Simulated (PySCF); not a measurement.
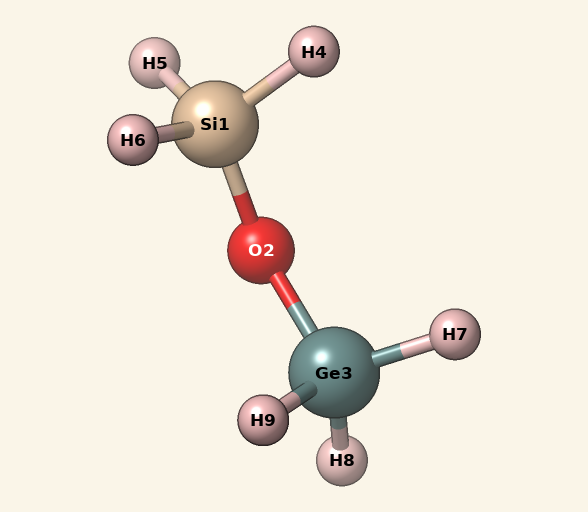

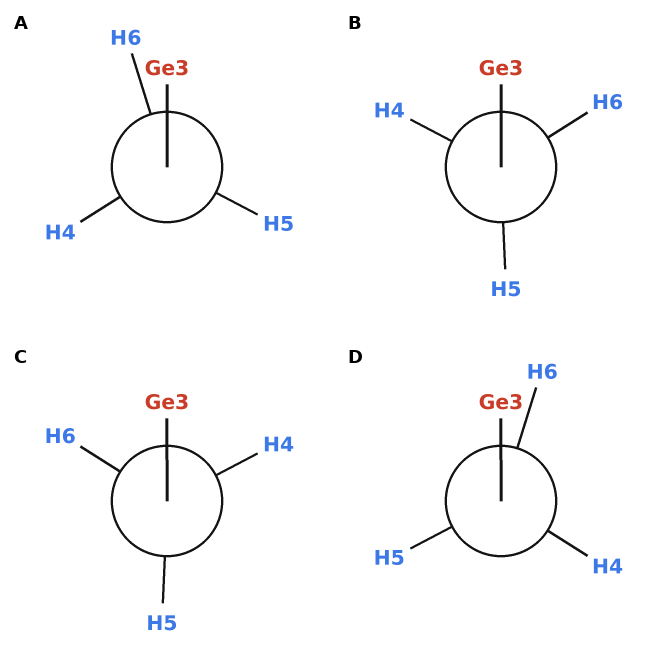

Distant atoms are faded towards the background colour. Bonds that would overlap in a projection are set slightly apart. The geometry was computed by an optimisation with PBE0-D3(BJ)/def2-SVP. No frequency run is at hand to confirm it as a minimum.

Which Newman projection shows the view along O2–Si1, with O2 in front?

Answer. C. The torsion angle Ge3–O2–Si1–H4 is 62°, synclinal (gauche).

The PBE0-D3(BJ)/def2-SVP geometry optimisation behind this (9 atoms in its input) took 24 s (wall time) on one thread of Arm Neoverse V1, with a peak memory of 0.39 GiB. The host was shared, so the time is rough.
